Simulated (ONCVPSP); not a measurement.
```json
{
 "Element": "astatine (At)",
 "Generator": "ONCVPSP 4.0.1",
 "Type": "optimised norm-conserving Vanderbilt (ONCV)",
 "Functional": "LDA (Perdew-Zunger)",
 "Relativity": "scalar-relativistic",
 "Frozen core": "[Kr] 4d10 4f14",
 "Valence charge": "25",
 "Reference configuration": "5s2 5p6 5d10 6s2 6p5",
 "Partial waves": "5s+6s: rc 1.45 bohr, ncon 4, nbas 8, qcut 9.1 1/bohr, 2 projectors; 5p+6p: rc 1.35 bohr, ncon 4, nbas 9, qcut 12.9 1/bohr, 2 projectors; 5d: rc 1.30 bohr, ncon 3, nbas 7, qcut 10.5 1/bohr, 2 projectors, debl 1.1 Ha",
 "Local potential": "polynomial inside 0.90 bohr (lpopt 5, dvloc0 0 Ha)",
 "Core correction": "Teter function, fcfact 3.5, rcfact 1.15"
}
```

In the d channel the program set the typed energies aside and used -1.460, 0.250 Ha.

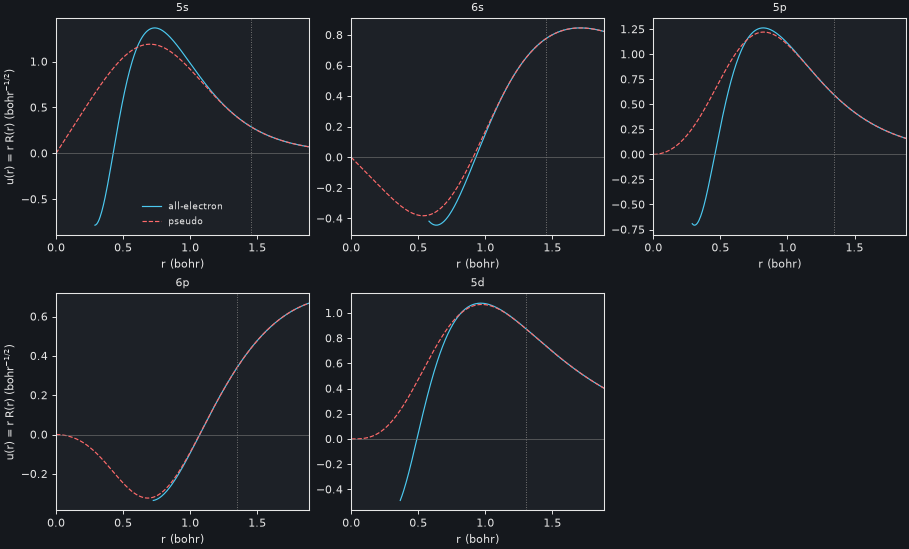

Partial waves u(r) = r R(r), all-electron (solid) and pseudo (dashed). Dotted lines mark the matching radii. The all-electron curves start outside the innermost oscillations, which aren't drawn.

Pseudo-waves: 5s has no node; 6s has a node at about 0.9 bohr; 5p has no node; 6p has a node at about 1.1 bohr; 5d has no node. A node in 6s and 6p is expected, since a lower shell of the same l is also in the valence and the two must stay orthogonal.

* Cutoffs needed: 49 Ha and 58 Ha (the cutoffs at which the residual kinetic energy of the hardest occupied pseudo-wave falls to 1 and 0.1 mHa per electron)
* Ghost test: no bound ghost flagged; GHOST(+) flagged for s at 25.2 eV
* Largest excitation error: -705 meV (all-electron minus pseudo) for 5s1 5p6 5d10 6s2 6p5, out of 4 test configurations
* rms error of d²Exc/dni dnj: 6.41 mHa without and 2.31 mHa with the model core

Cost: the ONCVPSP run behind this needed 5.2 s of wall time on one thread (processor not recorded).
